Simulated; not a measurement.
## Mending a geometry relaxation on ZrH3ClO3F

System: ZrH3ClO3F, multiplicity 2.
Method of run 1: UKS PBE/def2-SVP.

The run did not end well. The input holds or restrains some coordinates. Text and figures count atoms from 1; the logs count them from 0 in places.

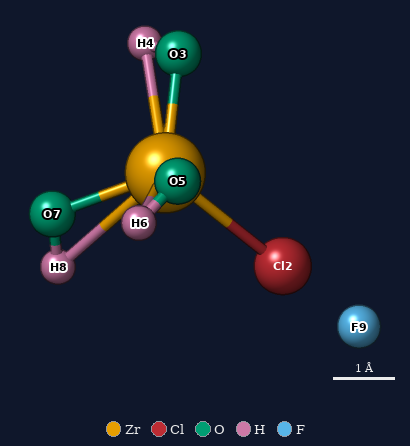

**Figure 1.** The starting structure (ball-and-stick view, seen at a tilt; atoms are numbered from 1 in the order of the input). Sticks mark near contacts.

Input, run 1:
```yaml
crystal:
  periodic: [false, false, false]
  atoms:
    - { symbol: Zr, position_ang: [0.0, 0.0, 0.0] }
    - { symbol: Cl, position_ang: [0.0, 0.0, 2.77] }
    - { symbol: O, position_ang: [1.952, 0.0, -0.6893] }
    - { symbol: H, position_ang: [2.2684, -0.9521, -0.806] }
    - { symbol: O, position_ang: [-0.975, 1.6891, -0.6893] }
    - { symbol: H, position_ang: [-1.9328, 1.4584, -0.9117] }
    - { symbol: O, position_ang: [-0.975, -1.6891, -0.6893] }
    - { symbol: H, position_ang: [-1.4296, -2.1548, 0.0831] }
    - { symbol: F, position_ang: [0.0, 0.0, 4.57] }
magnetization:
  spin_polarized: true
  initial_magnetization: 1
basis:
  gaussian: { orbitals: def2-SVP }
hamiltonian:
  xc: pbe
relax:
  f_tol: 0.15
  max_steps: 25
  restrain:
    - { distance: [1, 8], at: 2.7, k: 30.0 }
    - { distance: [0, 1], at: 2.52, k: 30.0 }
output:
  orbitals: {}
```

Command:
```bash
dft run input.yaml --threads 4 --pin off --max-ram 5120MiB --backend cpu --events-out ev --progress --plain --runs-dir out
```

Hardware: 4 threads of AMD EPYC (Zen 3), 32 GiB of memory available, shared host.

Output, shortened to warnings, some set-up lines, iterations and results (run 1):
```
Error: geometry relaxation did not converge after 25 steps: max|allowed force component| = 9.77e-1 eV/Å without the restraints, 9.65e-1 eV/Å with the forces of `relax.restrain` added, the figure compared with `relax.f_tol` (threshold 1.5e-1). Raise `relax.max_steps` over both its present limit and 25, loosen `relax.f_tol`, or start from a geometry closer to equilibrium; or lower a very stiff …
[...]
mean field evaluation 1: about -22667.3826 eV, gradient 7.4e1 eV
mean field evaluation 2: about -22230.3231 eV, gradient 2.8e2 eV
mean field evaluation 4: about -22586.8222 eV, gradient 1.6e2 eV
mean field evaluation 8: about -22688.0740 eV, gradient 3.1e0 eV
mean field evaluation 16: about -22688.0771 eV, gradient 4.3e-3 eV
[... 24 lines ...]
relax step  22: F+E_penalty+E_count = -22690.25637243 eV  Δ(F+E_penalty+E_count) = -7.974e-2 eV  max|allowed force component| = 6.265e-1 eV/Å  E_restraint = 0.00372905 eV  …
mean field evaluation 288: about -22690.2938 eV, gradient 7.4e-4 eV
relax step  23: F+E_penalty+E_count = -22690.29377238 eV  Δ(F+E_penalty+E_count) = -3.740e-2 eV  max|allowed force component| = 6.404e-1 eV/Å  E_restraint = 0.00553379 eV  …
relax step  24: F+E_penalty+E_count = -22690.44205458 eV  Δ(F+E_penalty+E_count) = -1.483e-1 eV  max|allowed force component| = 7.894e-1 eV/Å  E_restraint = 0.00170518 eV  …
relax step  25: F+E_penalty+E_count = -22690.71430828 eV  Δ(F+E_penalty+E_count) = -2.723e-1 eV  max|allowed force component| = 9.768e-1 eV/Å  E_restraint = 0.00852994 eV  …
  distance Cl 1 - F 8 = 2.6777 Å
  distance Zr 0 - Cl 1 = 2.5116 Å
[...]
```

What went wrong, and how is the input to be mended?

The run did not converge: “geometry relaxation did not converge after 25 steps: max|allowed force component| = 9.77e-1 eV/Å without the restraints, 9.65e-1 eV/Å with the forces of `relax.restrain` added, the figure compared with `relax.f_tol` (threshold 1.5e-1). Raise `relax.max_steps` over both its present limit and 25, loosen `relax.f_tol`, or start from a geometry closer to equilibrium …” Its last values aren't those of a finished run.

A run of the same system that converges differs from this input as follows (lines with − go, lines with + come):
```diff
-    - { distance: [1, 8], at: 2.7, k: 30.0 }
-    - { distance: [0, 1], at: 2.52, k: 30.0 }
-output:
-  orbitals: {}
+    - { distance: [1, 8], at: 1.5, k: 30.0 }
+    - { distance: [0, 1], at: 3.72, k: 30.0 }
```

Output, shortened to warnings, some set-up lines, iterations and results (run 2):
```
[...]
mean field evaluation 1: about -22667.3826 eV, gradient 7.4e1 eV
mean field evaluation 2: about -22230.3231 eV, gradient 2.8e2 eV
mean field evaluation 4: about -22586.8222 eV, gradient 1.6e2 eV
mean field evaluation 8: about -22688.0740 eV, gradient 3.1e0 eV
mean field evaluation 16: about -22688.0771 eV, gradient 4.3e-3 eV
[... 10 lines ...]
mean field evaluation 96: about -22687.6036 eV, gradient 4.5e-4 eV
relax step   9: F+E_penalty+E_count = -22687.60362130 eV  Δ(F+E_penalty+E_count) = -3.127e-2 eV  max|allowed force component| = 4.012e0 eV/Å  E_restraint = 0.21521410 eV  …
relax step  10: F+E_penalty+E_count = -22687.44434145 eV  Δ(F+E_penalty+E_count) = +1.593e-1 eV  max|allowed force component| = 4.060e0 eV/Å  E_restraint = 0.21741875 eV  …
relax step  11: F+E_penalty+E_count = -22687.60708522 eV  Δ(F+E_penalty+E_count) = -3.464e-3 eV  max|allowed force component| = 4.050e0 eV/Å  E_restraint = 0.21699175 eV  …
mean field evaluation 128: about -22687.6071 eV, gradient 6.4e-2 eV
mean field -22687.60708522 eV, -833.7541821695 hartree, gradient 2.2e-5 eV, S^2 0.751799; 2 other end points of the search recorded, 0 dependent functions left out
the calculation of the forces begins
reference -22687.60716832 eV, -833.7541852232 hartree; 33, 32 occupied and 87, 88 virtual orbitals, 1224 factors
Total energy: -22687.60716832 eV, -833.7541852232 hartree
Atom 0 at    -0.144163    -0.239778    -0.458512 Å, force     0.009678     0.014313     0.460772 eV/Å
Atom 1 at    -0.008090     0.048121     3.231292 Å, force    -0.132060    -0.303967    -4.050051 eV/Å
Atom 2 at     1.761918    -0.293408    -0.733720 Å, force     0.025293    -0.012567     0.022156 eV/Å
Atom 3 at     2.716932    -0.367331    -0.874260 Å, force    -0.069271     0.017260    -0.005717 eV/Å
Atom 4 at    -1.086502     1.419548    -0.722387 Å, force    -0.016015    -0.005279     0.024637 eV/Å
Atom 5 at    -1.610517     2.223119    -0.848954 Å, force     0.035886    -0.029953    -0.012719 eV/Å
Atom 6 at    -1.133213    -1.891620    -0.413691 Å, force     0.019749     0.041868     0.017528 eV/Å
Atom 7 at    -1.635359    -2.717673    -0.387129 Å, force     0.007687     0.009697    -0.016272 eV/Å
Atom 8 at     0.046995     0.170522     4.844860 Å, force     0.119054     0.268627     3.559666 eV/Å
Dipole moment:    -0.059134    -0.104069    -0.967734 e Å
```

The two runs side by side:

| quantity | run 1 | run 2 |
| --- | --- | --- |
| outcome | not converged | converged |
| total energy (hartree) | – | −833.754185 |
| ⟨S²⟩ | – | 0.752 |
| largest force (eV/Å) | – | 4.064 |
| basis functions | – | 120 |
| wall time (shared host) | 94 s | 35 s |
